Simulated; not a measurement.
# TiO2 (model cell, started as CdI2 type): from the cell to its phonons, part 3 of 3

Aim: the vibrations of TiO2 (model cell, started as CdI2 type), their spectra, and whether the structure is stable.

DFT r2SCAN, scalar-relativistic, plane waves, PAW.

So far. Step 4 (Tight relaxation): The largest force component left is 0.35 meV/Å and the pressure is 0.001 GPa, within the tolerances set. The cell now holds 12.15 Å³/atom. Step 5 (Linear response at the zone centre): Before it was imposed, the acoustic sum rule was missed by 0.0014 eV/Å² and the charge sum rule by 0.0019 e. Small misses are needed for a sound result but don't prove that mesh and cutoff are converged. The relaxed cell has a = 2.974, c = 4.760 Å (conventional setting).

The structure was built from a prototype and need not be the compound's stable phase.

## 6. Response at finite wavevector (continued)

The partial phonon density of states has structure finer than the step of the table below, so its rows give means over 50 cm⁻¹, whole bins alone (the curve runs from -134 to 783 cm⁻¹). Peaks (cm⁻¹: height): O 287.4: 0.0119, 402.7: 0.0165, 483.4: 0.0283, 581.4: 0.0208, 667.9: 0.0164; Ti -81.6: 0.0068, 51.0: 0.00974, 125.9: 0.00746, 166.3: 0.00649, 287.4: 0.00583, 489.2: 0.00559, 581.4: 0.00526.

Phonopy on the run's constants, 21x21x13 mesh, Gaussian sigma 6.5 cm-1. Interpolated from a 3×3×2 q mesh, rough between the solved points. Partial phonon density of states against wavenumber; means over each step; values in 1/cm⁻¹/cell:

```csv
wavenumber (cm⁻¹),O,Ti
-100,8.3e-5,0.00493
-50,2.8e-4,0.00500
0,2.3e-4,0.00209
50,0.00121,0.00699
100,0.00147,0.00524
150,0.00155,0.00595
200,0.00287,0.00377
250,0.00762,0.00390
300,0.00966,0.00405
350,0.00774,0.00124
400,0.0129,0.00221
450,0.0122,0.00220
500,0.0184,0.00314
550,0.0154,0.00257
600,0.0119,0.00292
650,0.00904,9.9e-4
700,0.00674,0.00228
750,7.3e-4,4.4e-4
```

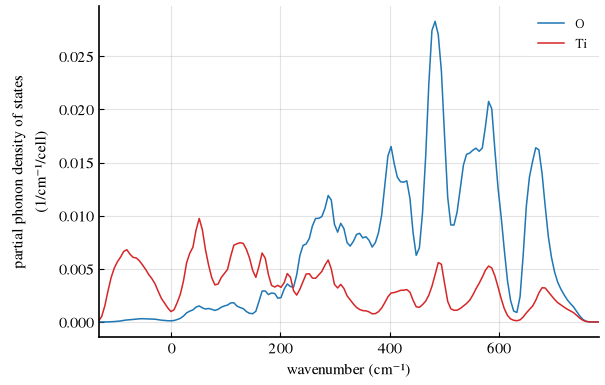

Partial phonon density of states against wavenumber.

Symmetry leaves 6 wavevectors to solve. The lowest mode among them, the acoustic zeros apart, lies at q = (0.333, 0.333, 0) and is imaginary, 123.5i cm⁻¹, so the energy falls along it.

## 7. Another isotope, element O, natural mass 15.999 amu

An isotope changes the mass and not the force constants, so no new electronic calculation is needed; the shifts show which modes move this element.

The same force constants with the mass of O changed from 15.999 to 17.999 u (phonopy, no LO-TO term). Both lists are sorted by frequency; levels can cross, so a row need not hold one and the same mode. Modes under 3 cm⁻¹ are left out. Isotope shifts, by row:

```csv
q,rank,natural mass (cm⁻¹),changed mass (cm⁻¹)
0 0 0,4,159.9,154.5
0 0 0,5,159.9,154.5
0 0 0,6,505.8,476.9
0 0 0,7,505.8,476.9
0 0 0,8,566.8,547.6
0 0 0,9,605.2,570.6
0 0 -0.5,1,19.69,19.25
0 0 -0.5,2,19.69,19.25
0 0 -0.5,3,50.63,49.42
0 0 -0.5,4,164.8,158.9
0 0 -0.5,5,164.8,158.9
0 0 -0.5,6,504.8,475.9
0 0 -0.5,7,504.8,475.9
0 0 -0.5,8,602.6,568.1
0 0 -0.5,9,651,628.9
0 0.3333 0,1,67.56,66.88
0 0.3333 0,2,95.15,95.11
0 0.3333 0,3,278.1,267.5
0 0.3333 0,4,327.6,308.9
0 0.3333 0,5,439.2,421
0 0.3333 0,6,457,431
0 0.3333 0,7,532.3,504.2
0 0.3333 0,8,586.9,557.9
0 0.3333 0,9,706.2,679
0 0.3333 -0.5,1,91.81,90.71
0 0.3333 -0.5,2,95.05,95.02
0 0.3333 -0.5,3,278.4,267.6
0 0.3333 -0.5,4,328.8,310.1
0 0.3333 -0.5,5,442.4,423.9
0 0.3333 -0.5,6,456.7,430.7
0 0.3333 -0.5,7,540.2,514.9
0 0.3333 -0.5,8,577,548.7
0 0.3333 -0.5,9,686,657
```

A mode of this element alone would shift by -5.72 %. The highest zone-centre frequency without the field goes from 605.2 to 570.6 cm⁻¹ (-5.7 %). The product of the frequency ratios over all optical modes at Γ is 0.756; the product rule, (m/m′)^(3k/2) (M′/M)^(3/2) with k = 2 such atoms and M the mass of the cell, gives 0.756.

## 8. Isotope substitution, element Ti, natural mass 47.867 amu

The same for Ti, from 47.87 to 49.94 u.

The same force constants with the mass of Ti changed from 47.867 to 49.945 u (phonopy, no LO-TO term). Both lists are sorted by frequency; levels can cross, so a row need not hold one and the same mode. Modes under 3 cm⁻¹ are left out. Isotope shifts, by row:

```csv
q,rank,natural mass (cm⁻¹),changed mass (cm⁻¹)
0 0 0,4,159.9,158.6
0 0 0,5,159.9,158.6
0 0 0,6,505.8,505.8
0 0 0,7,505.8,505.8
0 0 0,8,566.8,562.1
0 0 0,9,605.2,605.2
0 0 -0.5,1,19.69,19.43
0 0 -0.5,2,19.69,19.43
0 0 -0.5,3,50.63,49.98
0 0 -0.5,4,164.8,163.5
0 0 -0.5,5,164.8,163.5
0 0 -0.5,6,504.8,504.8
0 0 -0.5,7,504.8,504.8
0 0 -0.5,8,602.6,602.6
0 0 -0.5,9,651,645.6
0 0.3333 0,1,67.56,66.37
0 0.3333 0,2,95.15,93.16
0 0.3333 0,3,278.1,276.1
0 0.3333 0,4,327.6,327.6
0 0.3333 0,5,439.2,436.4
0 0.3333 0,6,457,456.9
0 0.3333 0,7,532.3,531.4
0 0.3333 0,8,586.9,585.1
0 0.3333 0,9,706.2,701.9
0 0.3333 -0.5,1,91.81,90.24
0 0.3333 -0.5,2,95.05,93.06
0 0.3333 -0.5,3,278.4,276.4
0 0.3333 -0.5,4,328.8,328.8
0 0.3333 -0.5,5,442.4,439.7
0 0.3333 -0.5,6,456.7,456.6
0 0.3333 -0.5,7,540.2,537.9
0 0.3333 -0.5,8,577,575.4
0 0.3333 -0.5,9,686,682.8
```

A mode of this element alone would shift by -2.10 %. The highest zone-centre frequency without the field goes from 605.2 to 605.2 cm⁻¹ (+0.0 %). The product of the frequency ratios over all optical modes at Γ is 0.975; the product rule, (m/m′)^(3k/2) (M′/M)^(3/2) with k = 1 such atoms and M the mass of the cell, gives 0.975.

## 9. Results

| Item | Value |
| --- | --- |
| space group after relaxation (within 0.01 Å) | P-3m1 |
| volume per atom | 12.2 Å³ |
| gap on the k-mesh | 2.97 eV |
| highest optical mode at the zone centre (no LO-TO term) | 605 cm⁻¹ |
| top of the zone-centre spectrum with the field | 751 cm⁻¹ |
| lowest optical zone-centre mode | 160 cm⁻¹ |
| mean high-frequency dielectric constant | 5.07 |
| mean static dielectric constant | 93.7 |
| largest Born charge (third of the trace) | 5.27 e |
| lowest mode on the q mesh (acoustic modes at Γ apart) | -123 cm⁻¹ |
| highest frequency on the path or at a solved wavevector | 751 cm⁻¹ |
| imaginary modes on the 3×3×2 q mesh | yes |

In words: Modes are clearly imaginary (beyond 10i cm⁻¹) at 2 of the 6 irreducible wavevectors, most at q = (0.333, 0.333, 0) (123.5i cm⁻¹), so this structure is not a minimum of the energy. Without the field, the optical modes at Γ span 160 to 605 cm⁻¹. The highest mode in this list at Γ, 605.2 cm⁻¹, is mostly motion of O (100 % of the kinetic energy). With the macroscopic field of the longitudinal modes the top of the zone-centre spectrum lies at 751 cm⁻¹, against 605 cm⁻¹ without it. Lattice motion raises the mean dielectric constant from 5.073 to 93.73. The strongest infrared line is at 160 cm⁻¹. The q mesh stands for a supercell only 8.9 Å across, so branches between the solved wavevectors are rough. The program warns that the interpolation holds no quadrupole term, so branches close to Γ can be off in this crystal. The starting cell was built on a prototype and not taken from a measurement, so the phase need not exist. These are harmonic frequencies at zero temperature: anharmonic shifts, linewidths and thermal expansion are left out.

Wall times in the study that this comes from, which may hold more runs than are used here (r2SCAN, TiO2, cutoff 500 eV), all on 4 threads of Arm Neoverse V2, shared host:

| run | atoms | k-mesh | q-mesh | runs | wall time |
| --- | --- | --- | --- | --- | --- |
| SCF | 3 | 9×9×4 | – | 1 | 1 s |
| cell relaxation | 3 | 9×9×4 | – | 3 | 2.7 to 4.8 s each |
| DFPT phonons | 3 | 9×9×4 | – | 1 | 57 s |
| DFPT phonons | 3 | 9×9×4 | 3×3×2 | 1 | 5.2 min |
| SCF | 9 | 4×6×6 | – | 6 | 4.2 to 7.1 s each |
| cell relaxation | 9 | 4×6×6 | – | 1 | 48 s |

[Logs are printed without paths, hosts, clocks, repeated set-up lines and the standing remarks that a program may print on its own settings, such as how far it seeks lower states.]

[Hosts, paths, dates, database ids (printed as entryN), source tags and the programs' standing remarks are cut or masked in the printed files.]
